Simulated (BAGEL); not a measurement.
# UHF/aug-cc-pVDZ (density fitting with qzvpp-jkfit) run of BHSBr (SMILES S[B]Br)

Aim: the energy change on altering one bond length of BHSBr at UHF/aug-cc-pVDZ (density fitting with qzvpp-jkfit), from 2 runs. 

Program for the calculation: BAGEL 1.2.2.

24 further runs of the same task are left out: 24 set aside as unsound or not needed.

## 1. The system as given

BHSBr: 4 atoms, total charge 0, spin state doublet. SMILES: `S[B]Br`. The shape is that of a PBE0-D4/def2-TZVP optimisation.

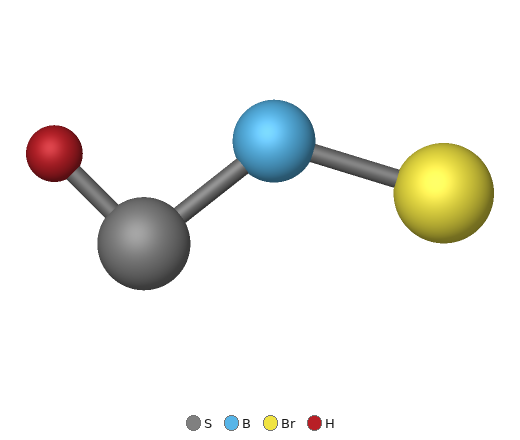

Viewed from a chosen angle; sulfur grey, boron blue, bromine yellow, hydrogen red.

## 2. The energy at UHF/aug-cc-pVDZ (density fitting with qzvpp-jkfit)

Input file hf.json:

```json
{ "bagel": [

{
  "title": "molecule",
  "basis": "aug-cc-pvdz.json",
  "df_basis": "qzvpp-jkfit",
  "angstrom": true,
  "geometry": [
    { "atom": "S", "xyz": [   -0.702000,    0.264600,   -0.808500 ] },
    { "atom": "B", "xyz": [    0.466200,   -0.103000,    0.457200 ] },
    { "atom": "Br", "xyz": [    0.566600,   -1.738600,    1.383500 ] },
    { "atom": "H", "xyz": [   -0.275300,    1.516800,   -1.052500 ] }
  ]
},
{
  "title": "uhf",
  "nopen": 1
},
{
  "title": "print",
  "file": "orbitals.molden",
  "orbitals": true
}

]}
```

The basis set aug-cc-pVDZ is read from a file made from the Basis Set Exchange's data (not shown).

Started as:

```console
$ BAGEL_NUM_THREADS=1 BAGEL hf.json > hf.out
```

Standard output:

```text
* using 1 threads per process

  ===============================================================
  ===============================================================

  *** Geometry ***

  { "atom" : "S", "xyz" : [     -1.326588,      0.500022,     -1.527844 ] },
  { "atom" : "B", "xyz" : [      0.880990,     -0.194642,      0.863983 ] },
  { "atom" : "Br", "xyz" : [      1.070719,     -3.285478,      2.614436 ] },
  { "atom" : "H", "xyz" : [     -0.520242,      2.866337,     -1.988937 ] },

  Number of auxiliary basis functions:      487

  Since a DF basis is specified, we compute 2- and 3-index integrals:
    o Being stored without compression. Storage requirement is 0.035 GB

  Number of basis functions:       95
  Number of electrons      :       57

    * METHOD: MOLECULE                             0.28

  *** Open-shell HF ***

  === Nuclear Repulsion ===
   176.8932432422

      * DIIS with orbital gradients will be used.

  === UHF iteration (aug-cc-pvdz.json) ===
      0      -2995.08824772          0.02154925           0.19
      1      -2995.17614563          0.01094750           0.18
      2      -2995.19243136          0.00534241           0.19
      3      -2995.19657913          0.00145924           0.18
      4      -2995.19802692          0.00044528           0.19
      5      -2995.19820410          0.00014159           0.19
      6      -2995.19826550          0.00004641           0.19
      7      -2995.19827966          0.00002246           0.19
      8      -2995.19828383          0.00001035           0.19
      9      -2995.19828545          0.00000312           0.19
     10      -2995.19828560          0.00000156           0.19
     11      -2995.19828566          0.00000073           0.19
     12      -2995.19828567          0.00000033           0.19
     13      -2995.19828568          0.00000016           0.19
     14      -2995.19828568          0.00000008           0.19
     15      -2995.19828568          0.00000004           0.19
     16      -2995.19828568          0.00000002           0.19
     17      -2995.19828568          0.00000001           0.19
    * SCF iteration converged.

    * S^2 (UHF) is 0.7583

    * Permanent dipole moment:
           (    0.014067,    -0.493333,     0.264350) a.u.

    * METHOD: UHF                                  3.67

    * METHOD: PRINT                                0.02

  ===============================================================
```

It took 4.2 s on 1 thread of Arm Neoverse V1, shared host; peak memory 0.14 GiB.

## 3. The distorted shape, same level

Input file job.json:

```json
{ "bagel": [

{
  "title": "molecule",
  "basis": "aug-cc-pvdz.json",
  "df_basis": "qzvpp-jkfit",
  "angstrom": "true",
  "geometry": [
    { "atom": "S", "xyz": [   -1.052488,    0.374889,   -1.188241 ] },
    { "atom": "B", "xyz": [    0.466200,   -0.103000,    0.457200 ] },
    { "atom": "Br", "xyz": [    0.566600,   -1.738600,    1.383500 ] },
    { "atom": "H", "xyz": [   -0.625788,    1.627089,   -1.432241 ] }
  ]
},
{ "title": "uhf", "nopen": 1 },
{ "title": "print", "file": "orbitals.molden", "orbitals": "true" }

]}
```

The basis set aug-cc-pVDZ is read from a file made from the Basis Set Exchange's data (not shown).

Started as:

```console
$ BAGEL_NUM_THREADS=1 BAGEL job.json > job.out
```

Standard output:

```text
* using 1 threads per process

  ===============================================================
  ===============================================================

  *** Geometry ***

  { "atom" : "S", "xyz" : [     -1.988914,      0.708438,     -2.245450 ] },
  { "atom" : "B", "xyz" : [      0.880990,     -0.194642,      0.863983 ] },
  { "atom" : "Br", "xyz" : [      1.070719,     -3.285478,      2.614436 ] },
  { "atom" : "H", "xyz" : [     -1.182568,      3.074753,     -2.706543 ] },

  Number of auxiliary basis functions:      487

  Since a DF basis is specified, we compute 2- and 3-index integrals:
    o Being stored without compression. Storage requirement is 0.035 GB

  Number of basis functions:       95
  Number of electrons      :       57

    * METHOD: MOLECULE                             0.27

  *** Open-shell HF ***

  === Nuclear Repulsion ===
   159.0597142037

      * DIIS with orbital gradients will be used.

  === UHF iteration (aug-cc-pvdz.json) ===
      0      -2995.05338946          0.01539131           0.19
      1      -2995.12621566          0.00697783           0.18
      2      -2995.14138324          0.00262327           0.18
      3      -2995.14572210          0.00142155           0.18
      4      -2995.14857619          0.00046201           0.18
      5      -2995.14898594          0.00021474           0.18
      6      -2995.14910553          0.00006344           0.18
      7      -2995.14912627          0.00003605           0.18
      8      -2995.14913942          0.00002504           0.18
      9      -2995.14914905          0.00002063           0.18
     10      -2995.14915372          0.00001756           0.18
     11      -2995.14915942          0.00001051           0.18
     12      -2995.14916030          0.00000366           0.19
     13      -2995.14916032          0.00000162           0.19
     14      -2995.14916037          0.00000076           0.18
     15      -2995.14916037          0.00000040           0.19
     16      -2995.14916037          0.00000023           0.18
     17      -2995.14916037          0.00000014           0.18
     18      -2995.14916037          0.00000011           0.19
     19      -2995.14916037          0.00000006           0.18
     20      -2995.14916037          0.00000002           0.18
     21      -2995.14916037          0.00000001           0.18
     22      -2995.14916037          0.00000000           0.18
    * SCF iteration converged.

    * S^2 (UHF) is 0.7901

    * Permanent dipole moment:
           (   -0.422626,    -0.061021,    -0.359095) a.u.

    * METHOD: UHF                                  4.45

    * METHOD: PRINT                                0.02

  ===============================================================
```

Run time: 5.1 s. Hardware: 1 thread of Arm Neoverse V1, shared host; peak memory 0.14 GiB.

## 4. Outcome

At UHF/aug-cc-pVDZ (density fitting with qzvpp-jkfit):

| quantity | value |
| --- | --- |
| first shape: total energy | -2995.19829 Eh |
| first shape: dipole moment | 1.42 D |
| first shape: ⟨S²⟩ | 0.758 |
| distorted shape: total energy | -2995.14916 Eh |
| distorted shape: dipole moment | 1.42 D |
| distorted shape: ⟨S²⟩ | 0.790 |
| energy change with the S1–B2 bond stretched from 1.761 to 2.290 Å | 1.337 eV |

What this shows: With the S1–B2 bond stretched from 1.761 to 2.290 Å the energy rises by 1.34 eV (31 kcal/mol). The first shape isn't relaxed at this level, so the change isn't measured from a minimum.
